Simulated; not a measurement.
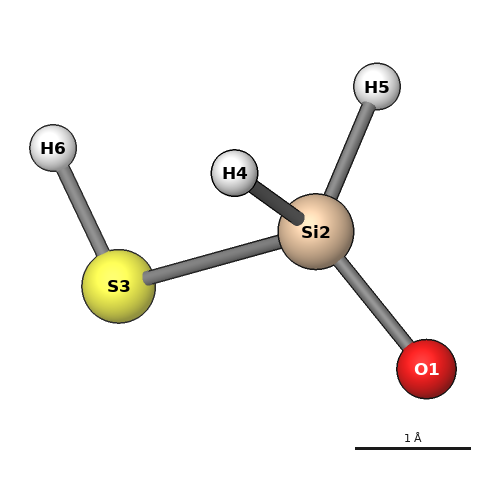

The view is orthographic, and the bar gives the scale. The species has charge −1 and is a spin singlet. The geometry was computed by an optimisation with PBE0-D4/def2-TZVPD. No frequency run is at hand to confirm it as a minimum.

Write Cartesian coordinates in Å in the frame of the picture: x to the right, y up, z towards the viewer, origin at the mean of the atomic positions.

```xyz
6
H3OSSi
O    1.51  -1.34   0.46
Si   0.54  -0.14   0.30
S   -1.19  -0.62  -1.04
H   -0.17   0.37   1.54
H    1.07   1.13  -0.33
H   -1.76   0.59  -0.93
```

Run time: the PBE0-D4/def2-TZVPD relaxation behind this (6 atoms in its input) took 22 s (wall time) on 2 threads of Arm Neoverse V1. The host was shared with other jobs. The program was a development build.
